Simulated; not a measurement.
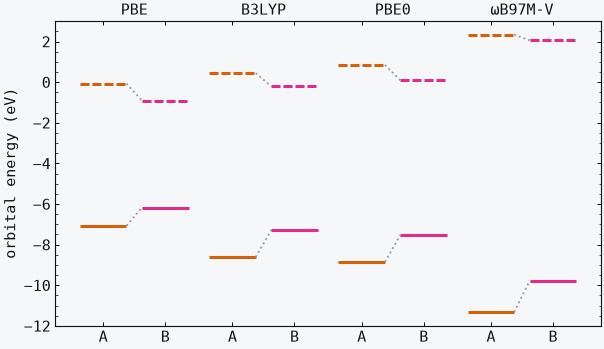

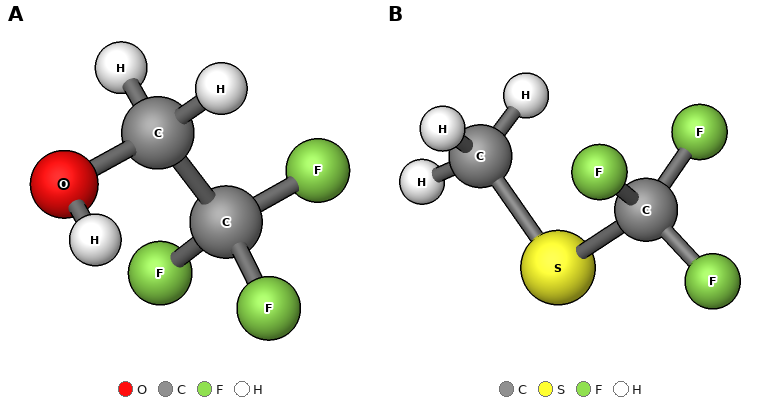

One change: A, C₂H₃F₃O (SMILES OCC(F)(F)F), becomes B, C₂H₃F₃S (SMILES CSC(F)(F)F). CH₃O (bound through C) on C is replaced by CH₃S (bound through S). HOMO (solid) and LUMO (dashed) computed in def2-TZVPP at PBE0-D4/def2-TZVP geometries, both minima by their frequencies, gas phase. Empty levels above zero depend strongly on the basis.

> What does the change do to HOMO and LUMO?

PBE: the HOMO rises by 0.90 eV, the LUMO falls by 0.84 eV, and the separation goes from 7.00 to 5.26 eV. B3LYP: the HOMO rises by 1.33 eV, the LUMO falls by 0.65 eV, and the separation goes from 9.06 to 7.08 eV. PBE0: the HOMO rises by 1.34 eV, the LUMO falls by 0.76 eV, and the separation goes from 9.70 to 7.60 eV. ωB97M-V: the HOMO rises by 1.55 eV, the LUMO falls by 0.29 eV, and the separation goes from 13.66 to 11.83 eV.

> Do the functionals agree on the effect?

They agree on the direction for both levels; the HOMO shift lies between 0.90 and 1.55 eV and the LUMO shift between −0.84 and −0.29 eV, while the separations themselves differ by up to 6.7 eV between functionals.
